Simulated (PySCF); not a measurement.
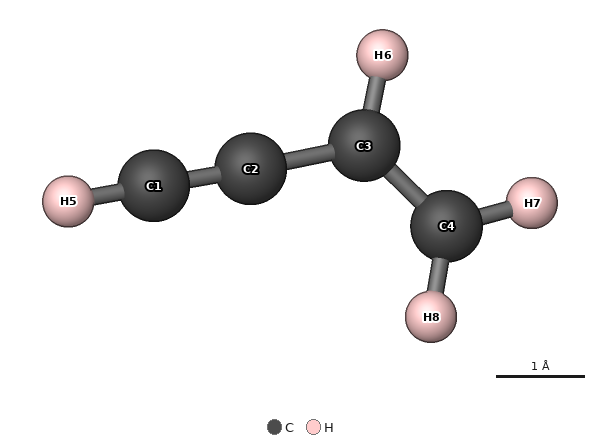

**Figure 1.** The input geometry (ball-and-stick view, seen at a tilt; atoms are numbered from 1 in the order of the input).

**Geometry relaxation, with input and output: C₄H₄**

System: C₄H₄.
Method: BP86/def2-SVP, RKS (PySCF 2.14.0).

The geometry comes from this level: PBE0-D4/def2-TZVP symmetrised. Figures and captions count atoms from 1; the log counts them from 0 in places.

**Input (input.py)**
```python
import numpy
from pyscf import gto, dft, symm
from pyscf.hessian import thermo
from pyscf.geomopt.geometric_solver import kernel as optimise

mol = gto.M(
    atom='''
C     -1.000381     1.354129    -0.810547
C     -0.253331     0.609929    -0.231307
C      0.648339    -0.236051     0.462723
C      0.538659    -1.562331     0.517723
H     -1.666241     2.005119    -1.325587
H      1.470749     0.259669     0.972103
H      1.260649    -2.155341     1.065063
H     -0.270211    -2.083681     0.020183
''',
    basis='def2-svp',
    verbose=3,
    spin=0,
    max_memory=1860,
    charge=0,
)

ks = dft.RKS(mol, xc='bp86')
ks.conv_tol = 1e-10
ks.grids.level = 4
converged, mol_eq = optimise(ks, maxsteps=80)
print('converged:', converged)
print(mol_eq.tostring())

ks.reset(mol_eq)
mol = mol_eq
ks.kernel()
e_final = ks.e_tot
print('E(%s) = %.9f' % ('BP86', e_final))
hess = ks.Hessian().kernel()
modes = thermo.harmonic_analysis(mol, hess)
print('frequencies (1/cm)', numpy.round(modes['freq_wavenumber'], 1))
symm.geom.TOLERANCE = 1e-3  # for the symmetry number
th = thermo.thermo(ks, modes['freq_au'], 298.15, 101325)
thermo.dump_thermo(mol, th)
```

Machine: 1 thread of Intel Xeon @ 2.70GHz, 189 GiB of memory available, shared host.

Command:
```bash
OMP_NUM_THREADS=1 python input.py
```

**Output**
```
#|     Arguments passed to driver run_optimizer():      |#
customengine              <pyscf.geomopt.geometric_solver.PySCFEngine object>
maxiter                   80
----------------------------------------------------------
Custom engine selected.
Bonds will be generated from interatomic distances less than 1.20 times sum of covalent radii
24 internal coordinates being used (instead of 24 Cartesians)
Internal coordinate system (atoms numbered from 1):
Distance 1-2
Distance 1-5
Distance 2-3
Distance 3-4
Distance 3-6
Distance 4-7
Distance 4-8
Angle 2-3-6
Angle 4-3-6
Angle 3-4-8
Angle 7-4-8
LinearAngleX 2-1-5
LinearAngleY 2-1-5
LinearAngleX 1-2-3
LinearAngleY 1-2-3
Out-of-Plane 3-2-4-6
Out-of-Plane 4-3-7-8
Dihedral 2-3-4-7
Dihedral 2-3-4-8
Dihedral 6-3-4-7
Dihedral 6-3-4-8
Translation-X 1-8
Translation-Y 1-8
Translation-Z 1-8
Rotation-A 1-8
Rotation-B 1-8
Rotation-C 1-8
<class 'geometric.internal.Distance'> : 7
<class 'geometric.internal.Angle'> : 4
<class 'geometric.internal.LinearAngle'> : 4
<class 'geometric.internal.OutOfPlane'> : 2
<class 'geometric.internal.Dihedral'> : 4
<class 'geometric.internal.TranslationX'> : 1
<class 'geometric.internal.TranslationY'> : 1
<class 'geometric.internal.TranslationZ'> : 1
<class 'geometric.internal.RotationA'> : 1
<class 'geometric.internal.RotationB'> : 1
<class 'geometric.internal.RotationC'> : 1
> ===== Optimization Info: ====
> Job type: Energy minimization
> Maximum number of optimization cycles: 80
> Initial / maximum trust radius (Angstrom): 0.100 / 0.300
> Convergence Criteria:
> Will converge when all 5 criteria are reached:
>  |Delta-E| < 1.00e-06
>  RMS-Grad  < 3.00e-04
>  Max-Grad  < 4.50e-04
>  RMS-Disp  < 1.20e-03
>  Max-Disp  < 1.80e-03
> === End Optimization Info ===

Geometry optimization cycle 1
Cartesian coordinates (Angstrom)
 Atom        New coordinates             dX        dY        dZ
   C  -1.000381   1.354129  -0.810547    0.000000  0.000000  0.000000
   C  -0.253331   0.609929  -0.231307    0.000000  0.000000  0.000000
   C   0.648339  -0.236051   0.462723    0.000000  0.000000  0.000000
   C   0.538659  -1.562331   0.517723    0.000000  0.000000  0.000000
   H  -1.666241   2.005119  -1.325587    0.000000  0.000000  0.000000
   H   1.470749   0.259669   0.972103   -0.000000  0.000000  0.000000
   H   1.260649  -2.155341   1.065063    0.000000  0.000000  0.000000
   H  -0.270211  -2.083681   0.020183    0.000000  0.000000  0.000000

WARN: Mole.unit (angstrom) is changed to Bohr

converged SCF energy = -154.613505846785
--------------- RKS_Scanner gradients ---------------
         x                y                z
0 C     0.0223594983    -0.0224073360     0.0173459858
1 C    -0.0251223994     0.0234220777    -0.0193262088
2 C     0.0035607090    -0.0144502004     0.0038263282
3 C    -0.0000593653     0.0135071920    -0.0013595955
4 H     0.0082692559    -0.0080537619     0.0063946146
5 H    -0.0099407049    -0.0057833579    -0.0061719526
6 H    -0.0082771962     0.0073630333    -0.0063355350
7 H     0.0092104295     0.0064022258     0.0056261431
----------------------------------------------
cycle 1: E = -154.613505847  dE = -154.614  norm(grad) = 0.0627806
Step    0 : Gradient = 2.220e-02/3.941e-02 (rms/max) Energy = -154.6135058468
Hessian Eigenvalues: 2.30000e-02 2.80429e-02 2.81659e-02 ... 4.27820e-01 5.90490e-01 1.03283e+00

Geometry optimization cycle 2
Cartesian coordinates (Angstrom)
 Atom        New coordinates             dX        dY        dZ
   C  -1.016874   1.402870  -0.826444   -0.016493  0.048741 -0.015897
   C  -0.265836   0.626796  -0.241214   -0.012505  0.016867 -0.009907
   C   0.630179  -0.246430   0.451420   -0.018160 -0.010379 -0.011303
   C   0.553863  -1.598332   0.531531    0.015204 -0.036001  0.013808
   H  -1.684248   2.079282  -1.345069   -0.018007  0.074163 -0.019482
   H   1.465331   0.263894   0.967889   -0.005418  0.004225 -0.004214
   H   1.301944  -2.178289   1.095346    0.041295 -0.022948  0.030283
   H  -0.256146  -2.158339   0.036913    0.014065 -0.074658  0.016730
converged SCF energy = -154.616037684657
--------------- RKS_Scanner gradients ---------------
         x                y                z
0 C    -0.0006056725     0.0004400841    -0.0004663514
1 C     0.0005721021     0.0039822657     0.0000247473
2 C    -0.0017944204    -0.0022170981    -0.0010114092
3 C     0.0028563153    -0.0013251843     0.0020655355
4 H    -0.0005713083     0.0003925299    -0.0004264434
5 H    -0.0004864197    -0.0000897479    -0.0003226960
6 H     0.0000266238    -0.0011992561     0.0001384161
7 H     0.0000028323     0.0000164787    -0.0000021067
----------------------------------------------
cycle 2: E = -154.616037685  dE = -0.00253184  norm(grad) = 0.00654013
Step    1 : Displace = 5.147e-02/7.876e-02 (rms/max) Trust = 1.000e-01 (=) Grad = 2.312e-03/4.023e-03 (rms/max) E (change) = -154.6160376847 (-2.532e-03) Quality = 0.861
Hessian Eigenvalues: 2.30000e-02 2.80429e-02 2.81659e-02 ... 4.40790e-01 6.06377e-01 1.02427e+00

Geometry optimization cycle 3
Cartesian coordinates (Angstrom)
 Atom        New coordinates             dX        dY        dZ
   C  -1.017120   1.365496  -0.822946   -0.000246 -0.037373  0.003498
   C  -0.247659   0.612760  -0.227583    0.018177 -0.014036  0.013630
   C   0.668491  -0.225851   0.475382    0.038312  0.020579  0.023962
   C   0.535736  -1.575580   0.517012   -0.018127  0.022752 -0.014518
   H  -1.699220   2.022091  -1.349555   -0.014973 -0.057191 -0.004485
   H   1.510165   0.273940   0.997343    0.044834  0.010046  0.029453
   H   1.269334  -2.182191   1.073579   -0.032610 -0.003902 -0.021768
   H  -0.291519  -2.099217   0.007166   -0.035373  0.059122 -0.029747
converged SCF energy = -154.615921186383
--------------- RKS_Scanner gradients ---------------
         x                y                z
0 C    -0.0021177268     0.0019410729    -0.0016354471
1 C     0.0012935227    -0.0064415278     0.0015210044
2 C     0.0045270530     0.0023600561     0.0028321482
3 C    -0.0044941347     0.0001675012    -0.0030630292
4 H    -0.0007759737     0.0010499344    -0.0006281900
5 H     0.0017717301     0.0015109051     0.0010543934
6 H     0.0010615033     0.0008069031     0.0006414177
7 H    -0.0012657933    -0.0013951991    -0.0007225600
----------------------------------------------
cycle 3: E = -154.615921186  dE = 0.000116498  norm(grad) = 0.0116186
Step    2 : Displace = 4.915e-02/7.501e-02 (rms/max) Trust = 1.414e-01 (+) Grad = 4.108e-03/6.744e-03 (rms/max) E (change) = -154.6159211864 (+1.165e-04) Quality = -0.354
Hessian Eigenvalues: 2.30000e-02 2.80429e-02 2.81659e-02 ... 4.68021e-01 6.01102e-01 1.01669e+00

Geometry optimization cycle 4
Cartesian coordinates (Angstrom)
 Atom        New coordinates             dX        dY        dZ
   C  -1.015975   1.384482  -0.824014    0.001145  0.018986 -0.001068
   C  -0.257883   0.619362  -0.235190   -0.010224  0.006602 -0.007606
   C   0.646093  -0.236675   0.461249   -0.022398 -0.010824 -0.014133
   C   0.546443  -1.586503   0.525338    0.010707 -0.010924  0.008325
   H  -1.688968   2.051272  -1.345418    0.010253  0.029181  0.004136
   H   1.483537   0.267589   0.979913   -0.026628 -0.006350 -0.017429
   H   1.286166  -2.180079   1.084782    0.016832  0.002112  0.011203
   H  -0.271212  -2.127989   0.023748    0.020307 -0.028772  0.016582
converged SCF energy = -154.616196086683
--------------- RKS_Scanner gradients ---------------
         x                y                z
0 C    -0.0000682070    -0.0000620373    -0.0000491681
1 C     0.0000027205     0.0002418054    -0.0000106095
2 C    -0.0000171108    -0.0003299429     0.0000160024
3 C     0.0000879996     0.0002559841     0.0000349703
4 H     0.0000319875    -0.0000009507     0.0000226605
5 H    -0.0000449782     0.0000634908    -0.0000357837
6 H    -0.0000446123    -0.0001657897    -0.0000146540
7 H     0.0000524902    -0.0000027359     0.0000363263
----------------------------------------------
cycle 4: E = -154.616196087  dE = -0.0002749  norm(grad) = 0.000544114
Step    3 : Displace = 2.657e-02/3.891e-02 (rms/max) Trust = 2.457e-02 (-) Grad = 1.924e-04/3.308e-04 (rms/max) E (change) = -154.6161960867 (-2.749e-04) Quality = 0.976
Hessian Eigenvalues: 2.30000e-02 2.80429e-02 2.81659e-02 ... 4.77379e-01 6.00744e-01 1.01610e+00

Geometry optimization cycle 5
Cartesian coordinates (Angstrom)
 Atom        New coordinates             dX        dY        dZ
   C  -1.015759   1.385036  -0.823884    0.000216  0.000554  0.000130
   C  -0.258158   0.619183  -0.235382   -0.000275 -0.000179 -0.000192
   C   0.645497  -0.237087   0.460867   -0.000596 -0.000412 -0.000382
   C   0.545869  -1.587013   0.524988   -0.000575 -0.000509 -0.000350
   H  -1.688534   2.052221  -1.345146    0.000434  0.000949  0.000273
   H   1.483205   0.266503   0.979780   -0.000333 -0.001086 -0.000134
   H   1.287303  -2.177475   1.085327    0.001137  0.002604  0.000545
   H  -0.271244  -2.129894   0.023879   -0.000032 -0.001905  0.000131
converged SCF energy = -154.616196351218
--------------- RKS_Scanner gradients ---------------
         x                y                z
0 C    -0.0000293206    -0.0000747291    -0.0000199601
1 C     0.0000334614     0.0001474265     0.0000171158
2 C     0.0000708745    -0.0001915003     0.0000631977
3 C    -0.0001007621     0.0000243052    -0.0000704245
4 H     0.0000129004     0.0000154519     0.0000081629
5 H    -0.0000191844     0.0000304278    -0.0000156531
6 H     0.0000474224     0.0000898285     0.0000237198
7 H    -0.0000151269    -0.0000413793    -0.0000064308
----------------------------------------------
cycle 5: E = -154.616196351  dE = -2.64536e-07  norm(grad) = 0.00032597
Step    4 : Displace = 1.431e-03/2.899e-03 (rms/max) Trust = 3.475e-02 (+) Grad = 1.152e-04/2.138e-04 (rms/max) E (change) = -154.6161963512 (-2.645e-07) Quality = 0.422
Hessian Eigenvalues: 2.29995e-02 2.80429e-02 2.81659e-02 ... 4.42977e-01 6.05191e-01 1.01630e+00

Geometry optimization cycle 6
Cartesian coordinates (Angstrom)
 Atom        New coordinates             dX        dY        dZ
   C  -1.015824   1.384684  -0.823863   -0.000064 -0.000352  0.000021
   C  -0.258084   0.618980  -0.235322    0.000074 -0.000203  0.000060
   C   0.645904  -0.236697   0.461098    0.000407  0.000390  0.000231
   C   0.546085  -1.586676   0.525094    0.000217  0.000336  0.000106
   H  -1.688853   2.051535  -1.345248   -0.000319 -0.000686 -0.000102
   H   1.483660   0.266797   0.980055    0.000455  0.000293  0.000275
   H   1.286695  -2.178555   1.085019   -0.000608 -0.001080 -0.000308
   H  -0.271425  -2.128581   0.023615   -0.000181  0.001313 -0.000264
converged SCF energy = -154.616196643234
--------------- RKS_Scanner gradients ---------------
         x                y                z
0 C    -0.0000283893    -0.0000575875    -0.0000197978
1 C     0.0000261444     0.0000496877     0.0000195855
2 C     0.0000110163    -0.0000334050     0.0000081636
3 C    -0.0000185619     0.0000154748    -0.0000138596
4 H     0.0000072177     0.0000208704     0.0000037481
5 H     0.0000019885     0.0000069432     0.0000009441
6 H     0.0000022263     0.0000056155     0.0000013324
7 H    -0.0000013629    -0.0000077753    -0.0000003894
----------------------------------------------
cycle 6: E = -154.616196643  dE = -2.92016e-07  norm(grad) = 0.000103854
```

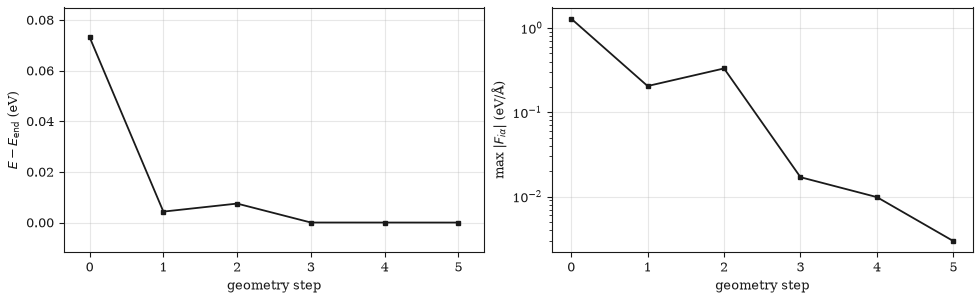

**Figure 2.** Progress of the relaxation, step by step (steps are counted from 0).

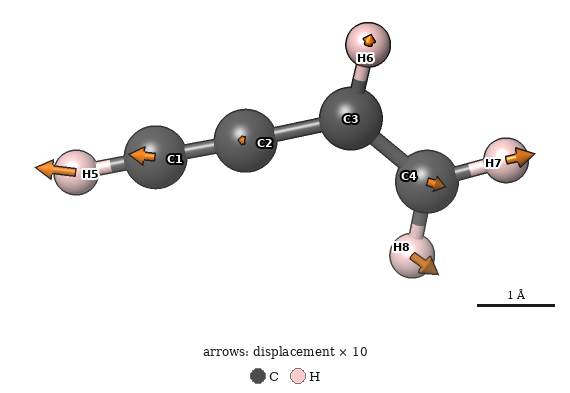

**Figure 3.** The starting structure with the displacements as orange arrows, magnified 10 times (ball-and-stick view, seen at a tilt). The two geometries are laid on each other by the best rigid fit. The energy falls by 0.073 eV in 5 geometry steps. Largest force component: 1.3 eV/Å at the start, 0.003 eV/Å at the end. H5 moves most after the best rigid fit: 0.055 Å. By element the largest moves are H 0.055 Å, C 0.037 Å. Among the contacts that change: C1–C2 1.203 → 1.228 Å, C3–C4 1.332 → 1.355 Å, C3–H6 1.087 → 1.107 Å, C4–H7 1.083 → 1.101 Å. (Atoms are counted from 1 in the order of the input.)

```
Step    5 : Displace = 8.007e-04/1.348e-03 (rms/max) Trust = 3.475e-02 (=) Grad = 3.672e-05/6.719e-05 (rms/max) E (change) = -154.6161966432 (-2.920e-07) Quality = 1.219
Hessian Eigenvalues: 2.29995e-02 2.80429e-02 2.81659e-02 ... 4.42977e-01 6.05191e-01 1.01630e+00
Converged! =D

converged: True
C          -1.01582378        1.38468412       -0.82386348
C          -0.25808437        0.61898007       -0.23532193
C           0.64590415       -0.23669726        0.46109762
C           0.54608525       -1.58667636        0.52509411
H          -1.68885346        2.05153524       -1.34524771
H           1.48365991        0.26679655        0.98005491
H           1.28669544       -2.17855480        1.08501919
H          -0.27142482       -2.12858060        0.02361480
converged SCF energy = -154.616196643235
E(BP86) = -154.616196643
frequencies (1/cm) [ 213.2  316.2  531.3  616.9  639.9  679.9  878.2  897.9  964.3 1064.6
 1256.3 1373.6 1619.  2135.9 3056.4 3075.4 3178.6 3395.7]
temperature 298.1500 [K]
pressure 101325.00 [Pa]
Rotational constants [GHz] 50.74959 4.61388 4.22937
Symmetry number 1
Zero-point energy (ZPE) 0.05899 [Eh]   154877.301 [J/mol]
                           tot       elec      trans        rot        vib
Entropy [J/mol/K]       278.967      0.000    158.043     97.485     23.439
Cv [J/mol/K]             64.956      0.000     12.472     12.472     40.013
Cp [J/mol/K]             73.271      0.000     20.786     12.472     40.013
Internal energy [J/mol]                      3718.434   3718.434 159505.202
Internal energy [Eh]   -154.55261  -154.61620
Enthalpy [J/mol]                             6197.391   3718.434 159505.202
Enthalpy [Eh]          -154.55167
Gibbs free energy [J/mol]                  -40923.047 -25346.867 152517.008
Gibbs free energy [Eh] -154.58335
```

**Trajectory as extended XYZ (Å, eV, eV/Å), 6 frames, from step=0 to step=5**
```
8
Properties=species:S:1:pos:R:3:forces:R:3 step=0 energy=-4207.24783
C    -1.0004    1.3541   -0.8105   -1.1498   1.1522  -0.8920
C    -0.2533    0.6099   -0.2313    1.2918  -1.2044   0.9938
C     0.6483   -0.2361    0.4627   -0.1831   0.7431  -0.1968
C     0.5387   -1.5623    0.5177    0.0031  -0.6946   0.0699
H    -1.6662    2.0051   -1.3256   -0.4252   0.4141  -0.3288
H     1.4707    0.2597    0.9721    0.5112   0.2974   0.3174
H     1.2606   -2.1553    1.0651    0.4256  -0.3786   0.3258
H    -0.2702   -2.0837    0.0202   -0.4736  -0.3292  -0.2893
8
Properties=species:S:1:pos:R:3:forces:R:3 step=1 energy=-4207.31672
C    -1.0169    1.4029   -0.8264    0.0311  -0.0226   0.0240
C    -0.2658    0.6268   -0.2412   -0.0294  -0.2048  -0.0013
C     0.6302   -0.2464    0.4514    0.0923   0.1140   0.0520
C     0.5539   -1.5983    0.5315   -0.1469   0.0681  -0.1062
H    -1.6842    2.0793   -1.3451    0.0294  -0.0202   0.0219
H     1.4653    0.2639    0.9679    0.0250   0.0046   0.0166
H     1.3019   -2.1783    1.0953   -0.0014   0.0617  -0.0071
H    -0.2561   -2.1583    0.0369   -0.0001  -0.0008   0.0001
8
Properties=species:S:1:pos:R:3:forces:R:3 step=2 energy=-4207.31355
C    -1.0171    1.3655   -0.8229    0.1089  -0.0998   0.0841
C    -0.2477    0.6128   -0.2276   -0.0665   0.3312  -0.0782
C     0.6685   -0.2259    0.4754   -0.2328  -0.1214  -0.1456
C     0.5357   -1.5756    0.5170    0.2311  -0.0086   0.1575
H    -1.6992    2.0221   -1.3496    0.0399  -0.0540   0.0323
H     1.5102    0.2739    0.9973   -0.0911  -0.0777  -0.0542
H     1.2693   -2.1822    1.0736   -0.0546  -0.0415  -0.0330
H    -0.2915   -2.0992    0.0072    0.0651   0.0717   0.0372
8
Properties=species:S:1:pos:R:3:forces:R:3 step=3 energy=-4207.32103
C    -1.0160    1.3845   -0.8240    0.0035   0.0032   0.0025
C    -0.2579    0.6194   -0.2352   -0.0001  -0.0124   0.0005
C     0.6461   -0.2367    0.4612    0.0009   0.0170  -0.0008
C     0.5464   -1.5865    0.5253   -0.0045  -0.0132  -0.0018
H    -1.6890    2.0513   -1.3454   -0.0016   0.0000  -0.0012
H     1.4835    0.2676    0.9799    0.0023  -0.0033   0.0018
H     1.2862   -2.1801    1.0848    0.0023   0.0085   0.0008
H    -0.2712   -2.1280    0.0237   -0.0027   0.0001  -0.0019
8
Properties=species:S:1:pos:R:3:forces:R:3 step=4 energy=-4207.32104
C    -1.0158    1.3850   -0.8239    0.0015   0.0038   0.0010
C    -0.2582    0.6192   -0.2354   -0.0017  -0.0076  -0.0009
C     0.6455   -0.2371    0.4609   -0.0036   0.0098  -0.0032
C     0.5459   -1.5870    0.5250    0.0052  -0.0013   0.0036
H    -1.6885    2.0522   -1.3451   -0.0007  -0.0008  -0.0004
H     1.4832    0.2665    0.9798    0.0010  -0.0016   0.0008
H     1.2873   -2.1775    1.0853   -0.0024  -0.0046  -0.0012
H    -0.2712   -2.1299    0.0239    0.0008   0.0021   0.0003
8
Properties=species:S:1:pos:R:3:forces:R:3 step=5 energy=-4207.32105
C    -1.0158    1.3847   -0.8239    0.0015   0.0030   0.0010
C    -0.2581    0.6190   -0.2353   -0.0013  -0.0026  -0.0010
C     0.6459   -0.2367    0.4611   -0.0006   0.0017  -0.0004
C     0.5461   -1.5867    0.5251    0.0010  -0.0008   0.0007
H    -1.6889    2.0515   -1.3452   -0.0004  -0.0011  -0.0002
H     1.4837    0.2668    0.9801   -0.0001  -0.0004   0.0000
H     1.2867   -2.1786    1.0850   -0.0001  -0.0003  -0.0001
H    -0.2714   -2.1286    0.0236    0.0001   0.0004   0.0000
```

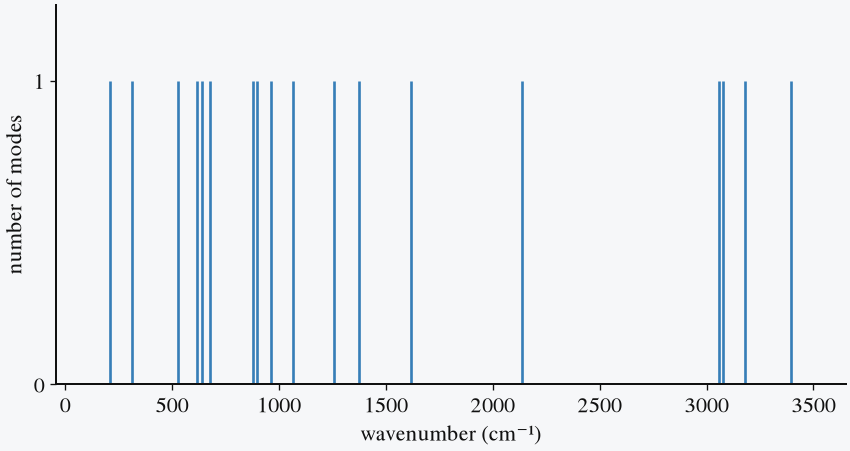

**Figure 4.** Harmonic vibrational wavenumbers from the force constants; neighbouring modes closer than 14 cm⁻¹ are counted in one stick. 18 modes from 213 to 3396 cm⁻¹, none imaginary.

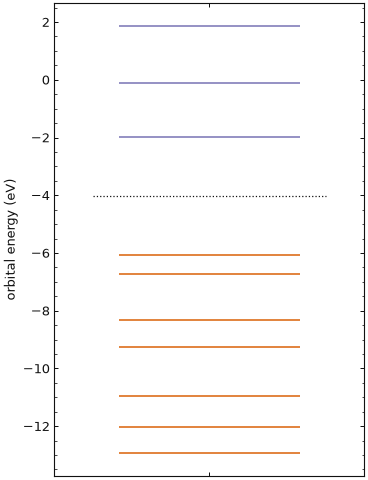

**Figure 5.** Orbital energies near the frontier; the dotted line parts filled from empty levels, and levels within 0.02 eV of each other stand side by side. Highest filled −6.07 eV, lowest empty −1.98 eV, 4.09 eV apart.

**Summary**

| quantity | value |
| --- | --- |
| outcome | converged |
| total energy | −154.616197 hartree |
| basis functions | 76 |
| HOMO | −6.07 eV |
| LUMO | −1.98 eV |
| zero-point energy | 0.058990 hartree |
| dipole moment | 0.34 D |
| wavenumbers, lowest and highest | 213 and 3396 cm⁻¹ |
| wall time | 4 min |
| peak memory | 1.1 GiB |
